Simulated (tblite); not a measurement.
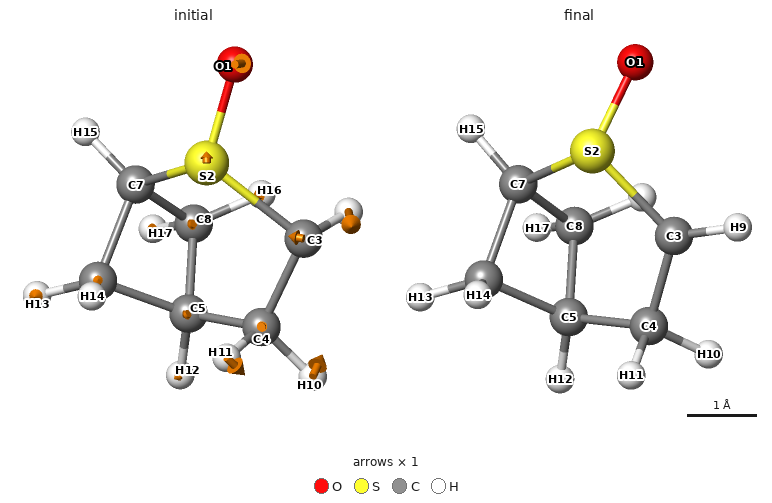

The structure of C₆H₉OS (multiplicity 2) before (left) and after (right) a relaxation, at one scale. The orange arrows give the displacements, at their true length.

The picture is a ball-and-stick view, seen from a free direction.

These are results of tblite, GFN2-xTB geometry optimisation, gas phase, not measurements. 

Question: Summarise the run.

Answer: After 56 geometry steps the energy has fallen by 34.1 kcal/mol. An H atom moves most after the best rigid fit: 1.28 Å. Largest moves by element: H 1.28 Å, O 0.50 Å, C 0.25 Å, S 0.18 Å. Some distances before and after: C–S 1.780 → 1.867 Å, C–S 1.814 → 1.745 Å, C–C 1.529 → 1.479 Å, C–H 1.121 → 1.076 Å. Bond angles that change, for instance: S–C–C 104.0° → 121.7°, C–C–H 106.3° → 120.2°, C–S–C 104.8° → 95.3°.

Run time: the GFN2-xTB geometry optimisation behind this (17 atoms in its input) took 0.33 s of wall time on one thread of Arm Neoverse V2, with a peak memory of 0.18 GiB. The host was shared, so the time is rough.
